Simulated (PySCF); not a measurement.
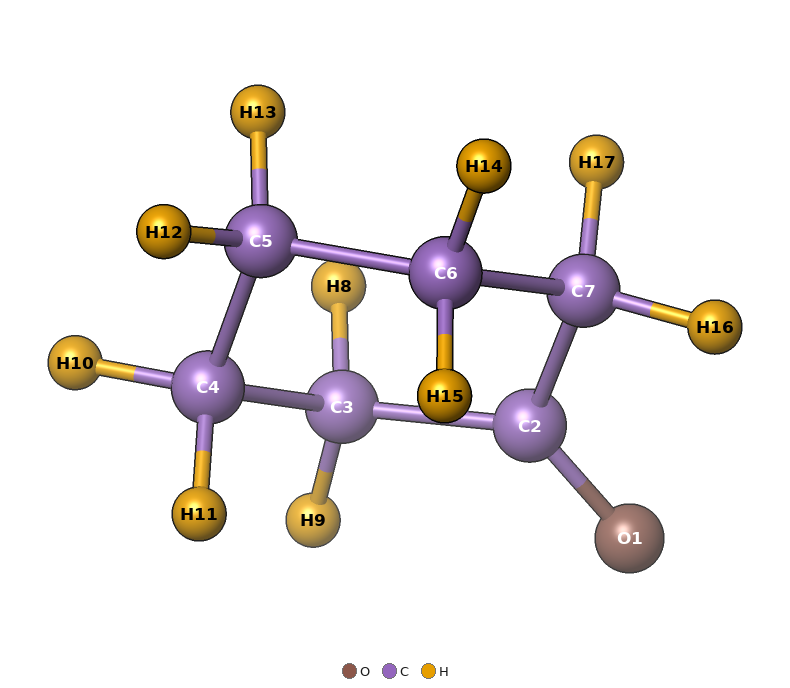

Depth is shown by fading: the farther an atom, the more it takes the colour of the background. The computed structure is the end point of a PBE0-D3(BJ)/def2-SVP optimisation. No frequency run is at hand to confirm it as a minimum.

**What is the conformation of the ring C2–C3–C4–C5–C6–C7?**

It is a chair (Cremer–Pople θ = 7°, folded into 0 to 90°). The Cremer–Pople amplitude Q is 0.53 Å.

**Give the torsion angles round the ring, beginning with the bond from its second to its third atom.**

52°, −56°, 56°, −52°, 48°, −48°.

Run time: the PBE0-D3(BJ)/def2-SVP geometry optimisation behind this (17 atoms in its input) took 45 s of wall time on one thread (processor not recorded).
